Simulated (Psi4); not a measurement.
## Single-point calculation, with input and output: CHFGaN

The run: single-point calculation of CHFGaN. Method and program: MP2/def2-TZVP, RHF (Psi4 1.11).

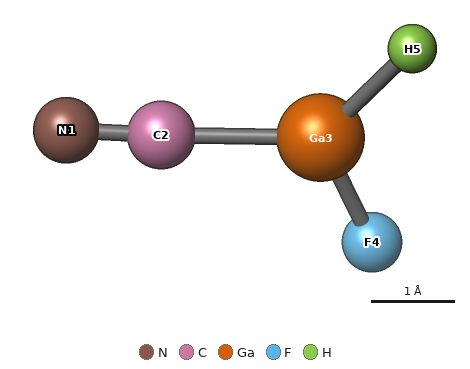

Fig. 1: The structure (ball-and-stick view, seen at an oblique angle; atoms are numbered from 1 in the order of the input). Sticks mark near contacts.

The input (chfgan.inp)
```
memory 1.6 GB

molecule system {
  0 1
  N      1.148155    -1.876790     1.293019
  C      0.575155    -1.084290     0.683319
  Ga    -0.325545     0.299410    -0.318481
  F     -1.790545    -0.273090    -1.065581
  H      0.179200     1.982700    -0.525600
  units angstrom
  symmetry c1
}

set basis def2-TZVP
set num_frozen_docc 12

e, wfn = energy("mp2", return_wfn=True)
print_variables()
```

Hardware: 1 thread of Intel Xeon @ 2.50GHz (Skylake/Cascade Lake), 160 GiB of memory available, shared host.

Launched with:
```bash
psi4 -i chfgan.inp -o chfgan.out -n 1
```

The program's output
```
Psi4 1.11 release

    SCF Algorithm Type (re)set to DF.

   => Loading Basis Set <=

    Name: DEF2-TZVP
    Role: ORBITAL
    Keyword: BASIS

         ---------------------------------------------------------
                                   SCF
                              RHF Reference
                        1 Threads,   1525 MiB Core
         ---------------------------------------------------------

  ==> Geometry <==

    Molecular point group: c1
    Full point group: C1

    Geometry (in Angstrom), charge = 0, multiplicity = 1:

       Center              X                  Y                   Z               Mass
    ------------   -----------------  -----------------  -----------------  -----------------
         N            1.437846964551    -1.686722691061     1.435877875561    14.003074004430
         C            0.864846964551    -0.894222691061     0.826177875561    12.000000000000
         GA          -0.035853035449     0.489477308939    -0.175622124439    68.925573500000
         F           -1.500853035449    -0.083022691061    -0.922722124439    18.998403162730
         H            0.468891964551     2.172767308939    -0.382741124439     1.007825032230

  Running in c1 symmetry.

  Rotational constants: A =      0.47798  B =      0.09795  C =      0.08129 [cm^-1]
  Rotational constants: A =  14329.47367  B =   2936.36689  C =   2436.98487 [MHz]
  Nuclear repulsion =  222.430219539516770

  Charge       = 0
  Multiplicity = 1
  Electrons    = 54
  Nalpha       = 27
  Nbeta        = 27

  ==> Algorithm <==

  SCF Algorithm Type is DF.
  DIIS enabled.
  MOM disabled.
  Fractional occupation disabled.
  Guess Type is SAD.
  Energy threshold   = 1.00e-08
  Density threshold  = 1.00e-08
  Integral threshold = 1.00e-12

  ==> Primary Basis <==

  Basis Set: DEF2-TZVP
    Blend: DEF2-TZVP
    Number of shells: 53
    Number of basis functions: 147
    Number of Cartesian functions: 169
    Spherical Harmonics?: true
    Max angular momentum: 3

   => Loading Basis Set <=

    Name: (DEF2-TZVP AUX)
    Role: JKFIT
    Keyword: DF_BASIS_SCF

  ==> Integral Setup <==

  DFHelper Memory: AOs need 0.085 GiB; user supplied 1.118 GiB.
  SCF_SUBTYPE=INCORE selected. In-core MEM_DF algorithm will be used.
  Using in-core AOs.

  ==> MemDFJK: Density-Fitted J/K Matrices <==

    J tasked:                   Yes
    K tasked:                   Yes
    wK tasked:                   No
    Memory [MiB]:              1144
    Algorithm:                 Core
    Schwarz Cutoff:           1E-12
    Mask sparsity (%):       5.5903
    Fitting Condition:        1E-10

   => Auxiliary Basis Set <=

  Basis Set: (DEF2-TZVP AUX)
    Blend: DEF2-UNIVERSAL-JKFIT
    Number of shells: 141
    Number of basis functions: 513
    Number of Cartesian functions: 666
    Spherical Harmonics?: true
    Max angular momentum: 5

  Minimum eigenvalue in the overlap matrix is 4.6647987272E-04.
  Reciprocal condition number of the overlap matrix is 8.4527161225E-05.
    Using symmetric orthogonalization.

  ==> Pre-Iterations <==

  SCF Guess: Superposition of Atomic Densities via on-the-fly atomic UHF (no occupation information).

   -------------------------
    Irrep   Nso     Nmo
   -------------------------
     A        147     147
   -------------------------
    Total     147     147
   -------------------------

  ==> Iterations <==

                           Total Energy        Delta E     RMS |[F,P]|

   @DF-RHF iter SAD: -2110.49685827281655   -2.11050e+03   0.00000e+00
   @DF-RHF iter   1: -2114.18327846198417   -3.68642e+00   1.98158e-02 DIIS/ADIIS
   @DF-RHF iter   2: -2114.15700775987625    2.62707e-02   2.26754e-02 DIIS/ADIIS
   @DF-RHF iter   3: -2115.68854912394590   -1.53154e+00   9.23011e-04 DIIS/ADIIS
   @DF-RHF iter   4: -2115.69510212690193   -6.55300e-03   3.84735e-04 DIIS/ADIIS
   @DF-RHF iter   5: -2115.69647049587684   -1.36837e-03   1.42721e-04 DIIS/ADIIS
   @DF-RHF iter   6: -2115.69667756975241   -2.07074e-04   2.08140e-05 DIIS
   @DF-RHF iter   7: -2115.69668492700976   -7.35726e-06   1.20070e-05 DIIS
   @DF-RHF iter   8: -2115.69668648203060   -1.55502e-06   3.01763e-06 DIIS
   @DF-RHF iter   9: -2115.69668664265691   -1.60626e-07   5.70984e-07 DIIS
   @DF-RHF iter  10: -2115.69668664989740   -7.24049e-09   2.06109e-07 DIIS
   @DF-RHF iter  11: -2115.69668665176641   -1.86901e-09   8.99671e-08 DIIS
   @DF-RHF iter  12: -2115.69668665233939   -5.72982e-10   3.82404e-08 DIIS
   @DF-RHF iter  13: -2115.69668665245945   -1.20053e-10   1.16619e-08 DIIS
   @DF-RHF iter  14: -2115.69668665246490   -5.45697e-12   5.23751e-09 DIIS
  Energy and wave function converged.

  ==> Post-Iterations <==

    Orbital Energies [Eh]
    ---------------------

    Doubly Occupied:

       1A   -378.894614     2A    -48.243116     3A    -42.573649
       4A    -42.569593     5A    -42.569358     6A    -26.265532
       7A    -15.598740     8A    -11.269427     9A     -6.473681
      10A     -4.571973    11A     -4.565290    12A     -4.563504
      13A     -1.549893    14A     -1.284142    15A     -1.281980
      16A     -1.278841    17A     -1.275373    18A     -1.269576
      19A     -1.232644    20A     -0.735327    21A     -0.653922
      22A     -0.628459    23A     -0.626368    24A     -0.569413
      25A     -0.500966    26A     -0.494195    27A     -0.481511

    Virtual:

      28A      0.010785    29A      0.078276    30A      0.089699
      31A      0.141892    32A      0.174517    33A      0.193820
      34A      0.235542    35A      0.257319    36A      0.282823
      37A      0.308873    38A      0.332208    39A      0.372544
      40A      0.382202    41A      0.398861    42A      0.406281
      43A      0.416716    44A      0.446684    45A      0.478465
      46A      0.528425    47A      0.594925    48A      0.611129
      49A      0.641512    50A      0.673443    51A      0.751865
      52A      0.788586    53A      0.801484    54A      0.854605
      55A      0.858500    56A      0.921107    57A      0.927959
      58A      0.942084    59A      0.982210    60A      1.034057
      61A      1.059411    62A      1.075388    63A      1.131755
      64A      1.136129    65A      1.169924    66A      1.177563
      67A      1.178936    68A      1.190716    69A      1.366304
      70A      1.447069    71A      1.449164    72A      1.475349
      73A      1.522909    74A      1.545104    75A      1.596861
      76A      1.698380    77A      1.717376    78A      1.737105
      79A      1.907300    80A      1.927455    81A      2.017157
      82A      2.123178    83A      2.162771    84A      2.232466
      85A      2.333034    86A      2.348753    87A      2.432415
      88A      2.514327    89A      2.515693    90A      2.574347
      91A      2.578893    92A      2.633556    93A      2.679520
      94A      2.769288    95A      2.824914    96A      2.830538
      97A      2.908101    98A      2.944173    99A      2.945048
     100A      2.950713   101A      3.011490   102A      3.136281
     103A      3.170356   104A      3.297278   105A      3.319255
     106A      3.329985   107A      3.365592   108A      3.577736
     109A      3.701146   110A      3.721834   111A      3.728896
     112A      3.762803   113A      3.778720   114A      3.875292
     115A      3.937264   116A      4.166288   117A      4.322961
     118A      4.322979   119A      4.352989   120A      4.598830
     121A      4.808889   122A      4.865041   123A      4.874355
     124A      4.991377   125A      4.993010   126A      5.392836
     127A      5.417993   128A      5.806466   129A      5.882607
     130A      5.908453   131A      6.201855   132A      6.353922
     133A      7.423270   134A      7.424172   135A      7.425107
     136A      7.436955   137A      7.437307   138A      7.462341
     139A      7.502443   140A      8.929456   141A      8.946797
     142A      9.146916   143A      9.200069   144A      9.435566
     145A     23.821071   146A     33.296933   147A     58.635403

    Final Occupation by Irrep:
              A
    DOCC [    27 ]
    NA   [    27 ]
    NB   [    27 ]

  @DF-RHF Final Energy: -2115.69668665246490

   => Energetics <=

    Nuclear Repulsion Energy =            222.4302195395167701
    One-Electron Energy =               -3392.2116354641525504
    Two-Electron Energy =                1054.0847292721712165
    Total Energy =                      -2115.6966866524644502

Computation Completed

Properties will be evaluated at   0.000000,   0.000000,   0.000000 [a0]

Properties computed using the SCF density matrix

 Multipole Moments:

 ------------------------------------------------------------------------------------
     Multipole            Electronic (a.u.)      Nuclear  (a.u.)        Total (a.u.)
 ------------------------------------------------------------------------------------

 L = 1.  Multiply by 2.5417464519 to convert [e a0] to [Debye]
 Dipole X            :         -2.0132739            2.0858440            0.0725700
 Dipole Y            :          2.2817269           -1.0828798            1.1988471
 Dipole Z            :         -1.9853756            1.6566970           -0.3286787
 Magnitude           :                                                    1.2452030

 ------------------------------------------------------------------------------------

	total time  =          2 seconds =       0.03 minutes

  //>>>>>>>>>>>>>>>>>>>>>>>>>>>>>>>>>>>//
  //               DFMP2               //
  //<<<<<<<<<<<<<<<<<<<<<<<<<<<<<<<<<<<//

   => Loading Basis Set <=

    Name: (DEF2-TZVP AUX)
    Role: RIFIT
    Keyword: DF_BASIS_MP2

	 --------------------------------------------------------
	                          DF-MP2
	      2nd-Order Density-Fitted Moller-Plesset Theory
	              RMP2 Wavefunction,   1 Threads

	 --------------------------------------------------------

   => Auxiliary Basis Set <=

  Basis Set: (DEF2-TZVP AUX)
    Blend: DEF2-TZVP-RI
    Number of shells: 110
    Number of basis functions: 402
    Number of Cartesian functions: 517
    Spherical Harmonics?: true
    Max angular momentum: 5

	 --------------------------------------------------------
	                 NBF =   147, NAUX =   402
	 --------------------------------------------------------
	   CLASS    FOCC     OCC    AOCC    AVIR     VIR    FVIR
	   PAIRS      12      27      15     120     120       0
	 --------------------------------------------------------

	-----------------------------------------------------------
	 ==================> DF-MP2 Energies <====================
	-----------------------------------------------------------
	 Reference Energy          =   -2115.6966866524649049 [Eh]
	 Singles Energy            =      -0.0000000000000000 [Eh]
	 Same-Spin Energy          =      -0.2179651683824579 [Eh]
	 Opposite-Spin Energy      =      -0.5820888376376926 [Eh]
	 Correlation Energy        =      -0.8000540060201505 [Eh]
	 Total Energy              =   -2116.4967406584851233 [Eh]
	-----------------------------------------------------------
	 ================> DF-SCS-MP2 Energies <==================
	-----------------------------------------------------------
	 SCS Same-Spin Scale       =       0.3333333333333333 [-]
	 SCS Opposite-Spin Scale   =       1.2000000000000000 [-]
	 SCS Same-Spin Energy      =      -0.0726550561274860 [Eh]
	 SCS Opposite-Spin Energy  =      -0.6985066051652311 [Eh]
	 SCS Correlation Energy    =      -0.7711616612927170 [Eh]
	 SCS Total Energy          =   -2116.4678483137577132 [Eh]
	-----------------------------------------------------------

	total time  =          1 seconds =       0.02 minutes

  Variable Map:
  ----------------------------------------------------------------------------
  "CURRENT CORRELATION ENERGY"           =>      -0.800054006020
  "CURRENT ENERGY"                       =>   -2116.496740658485
  "CURRENT REFERENCE ENERGY"             =>   -2115.696686652465
  "CUSTOM SCS-MP2 CORRELATION ENERGY"    =>      -0.771161661293
  "CUSTOM SCS-MP2 TOTAL ENERGY"          =>   -2116.467848313758
  "DD SOLVATION ENERGY"                  =>       0.000000000000
  "HF KINETIC ENERGY"                    =>    2115.280623950958
  "HF POTENTIAL ENERGY"                  =>   -4230.977310603423
  "HF TOTAL ENERGY"                      =>   -2115.696686652464
  "HF VIRIAL RATIO"                      =>       2.000196693856
  "MP2 CORRELATION ENERGY"               =>      -0.800054006020
  "MP2 DOUBLES ENERGY"                   =>      -0.800054006020
  "MP2 OPPOSITE-SPIN CORRELATION ENERGY" =>      -0.582088837638
  "MP2 SAME-SPIN CORRELATION ENERGY"     =>      -0.217965168382
  "MP2 SINGLES ENERGY"                   =>      -0.000000000000
  "MP2 TOTAL ENERGY"                     =>   -2116.496740658485
  "NUCLEAR REPULSION ENERGY"             =>     222.430219539517
  "ONE-ELECTRON ENERGY"                  =>   -3392.211635464153
  "PCM POLARIZATION ENERGY"              =>       0.000000000000
  "PE ENERGY"                            =>       0.000000000000
  "SCF ITERATION ENERGY"                 =>   -2115.696686652465
  "SCF ITERATIONS"                       =>      14.000000000000
  "SCF TOTAL ENERGY"                     =>   -2115.696686652465
  "SCS-MP2 CORRELATION ENERGY"           =>      -0.771161661293
  "SCS-MP2 TOTAL ENERGY"                 =>   -2116.467848313758
  "TWO-ELECTRON ENERGY"                  =>    1054.084729272171

  Array Variable Map:
  ----------------------------------------------------------------------------
  "CURRENT DIPOLE"                       =>       0.072570014316 ... -0.328678657020 1 by 3
  "SCF DIPOLE"                           =>       0.072570014316 ... -0.328678657020 1 by 3
  "SCF TOTAL ENERGIES"                   =>   -2110.496858272817 ... -2115.696686652465 1 by 15

    Psi4 run time: 0:00:03.39
```

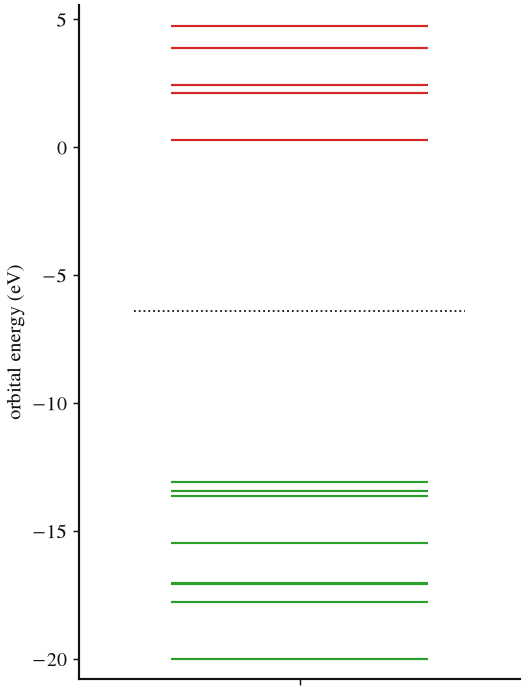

Fig. 2: Orbital energies near the frontier (SCF reference); the dotted line parts filled from empty levels, and levels within 0.02 eV of each other stand side by side. Highest filled −13.10 eV, lowest empty 0.29 eV, 13.39 eV apart.

Summary

| quantity | value |
| --- | --- |
| outcome | converged |
| total energy | −2116.496741 hartree |
| SCF energy | −2115.696687 hartree |
| MP2 energy | −2116.496741 hartree |
| correlation energy | −0.800054 hartree |
| basis functions | 147 |
| HOMO of the SCF reference | −13.10 eV |
| LUMO of the SCF reference | 0.29 eV |
| wall time | 4.8 s |
| peak memory | 0.31 GiB |
